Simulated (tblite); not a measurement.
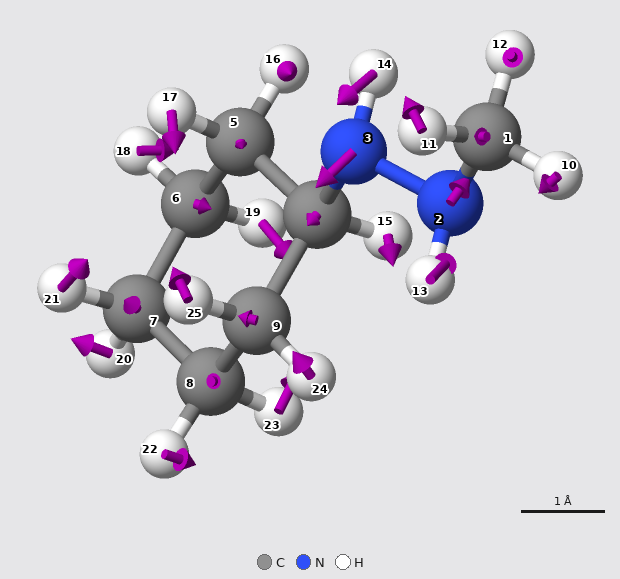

This is a relaxation of C7H16N2. The starting structure is drawn; purple arrows show the displacements, magnified 10 times. The two geometries are superimposed by the best rigid fit.

A ball-and-stick model, seen from a free direction.

The calculation used GFN2-xTB geometry optimisation, gas phase (tblite). 

### Which element moves most?

Hydrogen: up to 0.088 Å, against 0.065 Å for nitrogen.

### What happened in the run?

The atom that moves furthest after the best rigid fit is an H atom (0.088 Å). Largest moves by element: H 0.088 Å, N 0.065 Å, C 0.029 Å. Some distances before and after: C–N 1.491 → 1.461 Å, C–N 1.478 → 1.450 Å, N–N 1.445 → 1.464 Å, C–C 1.548 → 1.533 Å. Among the angles between lasting bonds that change: N–N–H 109.6° → 104.5°, N–N–H 110.1° → 105.0°, N–C–H 111.1° → 113.5°. The energy falls by 2.93 kcal/mol in 43 geometry steps. The run took 0.36 s on 1 thread of Arm Neoverse V1, on a shared host.
